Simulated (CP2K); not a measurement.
**CH2BNO (BH2(NCO)): GFN1-xTB**

What is the energy difference between two shapes of CH2BNO (BH2(NCO)) at GFN1-xTB? 

The calculation is run with CP2K 2026.2.

1 further run of the same task is left out (set aside as unsound or not needed).

### 1 The structure to begin with

The species is CH2BNO (6 atoms), meant as a singlet with charge 0. As SMILES, `[H]B([H])N=C=O`. The coordinates come from a GFN2-xTB relaxation.

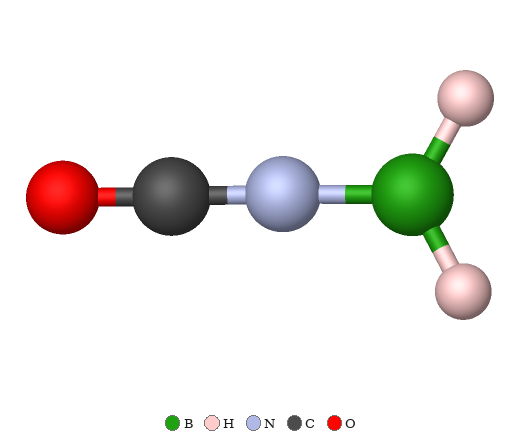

The structure, seen from a chosen angle (boron green, hydrogen pink, nitrogen light blue, carbon dark grey, oxygen red).

### 2 Energy and forces at GFN1-xTB

molecule.xyz reads:

```xyz
6

B      0.548890     0.947870     0.000480
H      1.716300     0.899820     0.062110
H     -0.051350     1.951300    -0.035600
N     -0.160020    -0.241430    -0.031680
C     -0.739440    -1.277440    -0.009790
O     -1.314390    -2.280120     0.014470
```

job.inp reads:

```
&GLOBAL
  PROJECT job
  RUN_TYPE ENERGY_FORCE
  PRINT_LEVEL MEDIUM
&END

&FORCE_EVAL
  METHOD QUICKSTEP
  &DFT
    CHARGE 0
    MULTIPLICITY 1
    # Quickstep
    &QS
      METHOD XTB
      EPS_DEFAULT 1.0E-10
      &XTB
        GFN_TYPE 1
        CHECK_ATOMIC_CHARGES F
      &END
    &END
    &POISSON
      PERIODIC NONE
      POISSON_SOLVER ANALYTIC
    &END
    &SCF
      SCF_GUESS ATOMIC
      EPS_SCF 1.0E-07
      MAX_SCF 100
      ADDED_MOS 8
      &DIAGONALIZATION
        ALGORITHM STANDARD
      &END
      &MIXING
        METHOD DIRECT_P_MIXING
        ALPHA 0.4
      &END
    &END
    # extra output
    &PRINT
      &MOMENTS
        PERIODIC F
        REFERENCE COM
        MAX_MOMENT 1
      &END
      &MO ON
        ENERGIES T
        OCCUPATION_NUMBERS T
        NDIGITS 6
        &EACH
          QS_SCF 0
        &END
        ADD_LAST NUMERIC
      &END
      &HIRSHFELD OFF
      &END
    &END
  &END
  # atoms, cell and kinds
  &SUBSYS
    &CELL
      ABC [angstrom] 11 12.2 8.1
      PERIODIC NONE
    &END
    &TOPOLOGY
      COORD_FILE_NAME molecule.xyz
      COORD_FILE_FORMAT XYZ
      &CENTER_COORDINATES
      &END
    &END
  &END
  &PRINT
    &FORCES ON
    &END
  &END
&END
```

Run with:

```bash
$ OMP_NUM_THREADS=1 cp2k.psmp job.inp > job.out
```

Output:

```text
CP2K| version string:                                       CP2K version 2026.2
[...]
 GLOBAL| Method name                                                        CP2K
[...]
 GLOBAL| Run type                                                   ENERGY_FORCE
[...]
                             - Atoms:                                          6
[...]
                             - Spherical basis functions:                     20
[...]
 Number of electrons:                                                         20
[...]
     1 P_Mix/Diag. 0.40E+00    0.0     1.28466312       -12.1881793760 -1.22E+01
[...]
    13 DIIS/Diag.  0.70E-07    0.0     0.00000004       -12.4703656185 -3.57E-13
  *** SCF run converged in    13 steps ***
[...]
 TB_DIPOLE| Moment [Debye]          1.16705259       1.98314485      -0.00988339
 TB_DIPOLE| Derivative [a.u.]       0.00000000       0.00000000       0.00000000
[...]
 ENERGY| Total FORCE_EVAL ( QS ) energy [hartree]            -12.470365618493583
 FORCES| Atomic forces [hartree/bohr]
 FORCES|   Atom     x               y               z               |f|
 FORCES|      1  5.95176624E-03  1.03816696E-02  2.39741275E-04   1.19691295E-02
 FORCES|      2  6.14677021E-03  8.14149749E-04  2.09994770E-04   6.20400852E-03
 FORCES|      3 -2.08370456E-03  5.89649517E-03 -2.54221391E-04   6.25900220E-03
 FORCES|      4 -1.03872908E-02 -1.79555355E-02 -1.29024260E-04   2.07440042E-02
 FORCES|      5  5.91875633E-03  1.07281596E-02  6.36260571E-05   1.22527194E-02
 FORCES|      6 -5.54629743E-03 -9.86493861E-03 -1.30116450E-04   1.13179220E-02
 FORCES| Sum     1.64798730E-16  3.52148866E-16  5.06864516E-18
 FORCES| Total atomic force                                       3.88835616E-16
[...]
```

It took 0.26 s on 1 thread of Arm Neoverse V2, shared host.

### 3 The distorted shape, same level

molecule.xyz reads:

```xyz
6

B      0.548224     0.957134     0.013259
H      1.858450     0.838455     0.064984
H     -0.254140     2.007204     0.068502
N     -0.206576    -0.312727     0.020567
C     -0.668051    -1.268482     0.078683
O     -1.332291    -2.363499     0.067485
```

gas.inp reads:

```
&global
  project gas
  run_type ENERGY_FORCE
  print_level MEDIUM
&end

&force_eval
  method QS
  &dft
    charge 0
    multiplicity 1
    &qs
      method XTB
      eps_default 1.0E-10
      &xtb
        gfn_type 1
        check_atomic_charges F
      &end
    &end
    # isolated system
    &poisson
      periodic NONE
      poisson_solver ANALYTIC
    &end
    # SCF settings
    &scf
      scf_guess ATOMIC
      eps_scf 1.0E-07
      max_scf 100
      added_mos 8
      &diagonalization
        algorithm STANDARD
      &end
      &mixing
        method DIRECT_P_MIXING
        alpha 0.4
      &end
    &end
    # extra output
    &print
      &moments
        periodic F
        reference COM
        max_moment 1
      &end
      &mo ON
        energies T
        occupation_numbers T
        ndigits 6
        &each
          qs_scf 0
        &end
        add_last NUMERIC
      &end
      &hirshfeld OFF
      &end
    &end
  &end
  # structure
  &subsys
    &cell
      abc [angstrom] 11.2 12.4 8.1
      periodic NONE
    &end
    &topology
      coord_file_name molecule.xyz
      coord_file_format XYZ
      &center_coordinates
      &end
    &end
  &end
  &print
    &forces ON
    &end
  &end
&end
```

Run with:

```bash
$ OMP_NUM_THREADS=1 cp2k.psmp -i gas.inp -o gas.out
```

Output:

```text
CP2K| version string:                                       CP2K version 2026.2
[...]
 GLOBAL| Method name                                                        CP2K
[...]
 GLOBAL| Run type                                                   ENERGY_FORCE
[...]
                             - Atoms:                                          6
[...]
                             - Spherical basis functions:                     20
[...]
 Number of electrons:                                                         20
[...]
     1 P_Mix/Diag. 0.40E+00    0.0     1.74796060       -12.1111413550 -1.21E+01
[...]
    13 DIIS/Diag.  0.94E-07    0.0     0.00000008       -12.3968718476 -2.33E-13
  *** SCF run converged in    13 steps ***
[...]
 TB_DIPOLE| Moment [Debye]          2.36224349       3.84647115       0.00191352
 TB_DIPOLE| Derivative [a.u.]       0.00000000       0.00000000       0.00000000
[...]
 ENERGY| Total FORCE_EVAL ( QS ) energy [hartree]            -12.396871847560705
 FORCES| Atomic forces [hartree/bohr]
 FORCES|   Atom     x               y               z               |f|
 FORCES|      1 -4.55527261E-03  2.30367455E-03  8.43685736E-03   9.86093236E-03
 FORCES|      2 -4.61488219E-02  8.93876505E-03 -3.41573405E-03   4.71304840E-02
 FORCES|      3  3.46302582E-02 -3.30655995E-02 -3.63435941E-03   4.80187174E-02
 FORCES|      4  1.80585598E-01  3.51331587E-01 -1.73826053E-02   3.95407634E-01
 FORCES|      5 -2.43990751E-01 -4.53256743E-01  1.16103540E-02   5.14886359E-01
 FORCES|      6  7.94789895E-02  1.23748317E-01  4.38548738E-03   1.47138670E-01
 FORCES| Sum    -1.38777878E-17 -1.80411242E-16 -3.46944695E-18
 FORCES| Total atomic force                                       1.80977474E-16
[...]
```

Wall time 0.26 s (1 thread of Arm Neoverse V2, shared host).

### 4 What came out

Level: GFN1-xTB.

```
                                                  quantity         value
                                 first shape: total energy  -12.47037 Eh
    first shape: dipole moment (from atomic charges alone)        2.30 D
                                  first shape: HOMO energy     -12.25 eV
                                  first shape: LUMO energy      -8.31 eV
                                first shape: HOMO–LUMO gap       3.93 eV
                            first shape: dispersion energy  -3.28 kJ/mol
                     first shape: largest force on an atom    1.067 eV/Å
                             distorted shape: total energy  -12.39687 Eh
distorted shape: dipole moment (from atomic charges alone)        4.51 D
                              distorted shape: HOMO energy     -12.86 eV
                              distorted shape: LUMO energy      -9.09 eV
                            distorted shape: HOMO–LUMO gap       3.77 eV
                        distorted shape: dispersion energy  -3.32 kJ/mol
                 distorted shape: largest force on an atom   26.477 eV/Å
                    energy change with the atoms displaced      2.000 eV
```

What this shows: With the atoms displaced the energy rises by 2.00 eV (46 kcal/mol). The first shape isn't relaxed at this level, so the change isn't measured from a minimum. The largest force (first shape) is 1.07 eV/Å: the shape isn't a stationary point for this species at this level. The dipole (first shape) comes from point charges on the atoms alone, without atomic dipoles, so it is partial. The dipole (distorted shape) comes from point charges on the atoms alone, without atomic dipoles, so it is partial.
